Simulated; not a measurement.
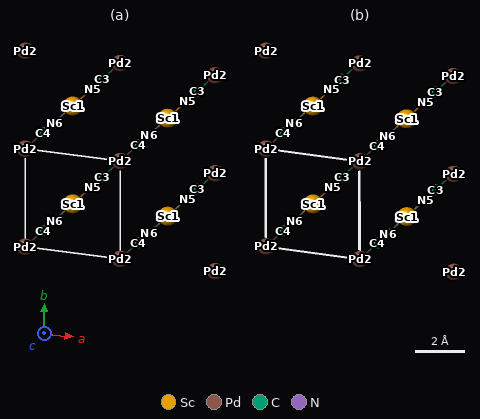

The structure of a crystal of ScPdC2N2 (a generated structure, set up in P-1) before (left) and after (right) a relaxation, at one scale.

Style: ball-and-stick. Shown: the cell of the calculation, repeated 2 × 2 × 1 with one cell outlined, along the c axis.

Theory: DFT PBE, scalar-relativistic, plane waves, PAW. Settings: plane-wave cutoff 420 eV; k-point mesh 10 × 10 × 8; occupations gaussian; smearing width 0.1 eV; no spin polarisation; cell and atoms relaxed; force threshold 0.01 eV/Å; at most 80 steps.

Q: Summarise the run.

A: The energy falls by 0.6 meV per atom in 5 accepted moves (7 points after the start). The largest force component goes from 0.03 to 0.00031 eV/Å. The pressure goes from −0.11 to 0.00 GPa. At 2 points the geometry stayed and the basis and grid were re-selected for the new cell (energy shift of 0.1 meV per atom at most each time). The largest moves relative to the cell, 0.010 Å, are those of C3 and C4. C3 goes roughly along [1 1 0]. Largest moves by element: C 0.010 Å, N 0.006 Å. Sc and Pd stay in place. The volume changes by −0.5 %, with a 4.185 → 4.156 Å (−0.7 %), b 4.328 → 4.334 Å (+0.1 %), c 5.959 → 6.035 Å (+1.3 %), α 69.4° → 69.0°, β 71.1° → 69.9°. Near-neighbour distances that change, for instance: Sc1–Pd2 3.011 → 3.002 Å. Within 0.06 Å the space group is P-1 at the start and Immm at the end; at a tighter tolerance it can be lower.

Timing: the PBE cell relaxation behind this (6 atoms in its input) took 5.9 min of wall time on one thread of Intel Xeon Platinum 8559C (Emerald Rapids), with a peak memory of 1.1 GiB. The command was `dft run input.yaml --threads 1 --pin off --max-ram 2560MiB --backend cpu --events-out ev --progress --plain --runs-dir out`. The host was shared with other jobs. The program was a development build.
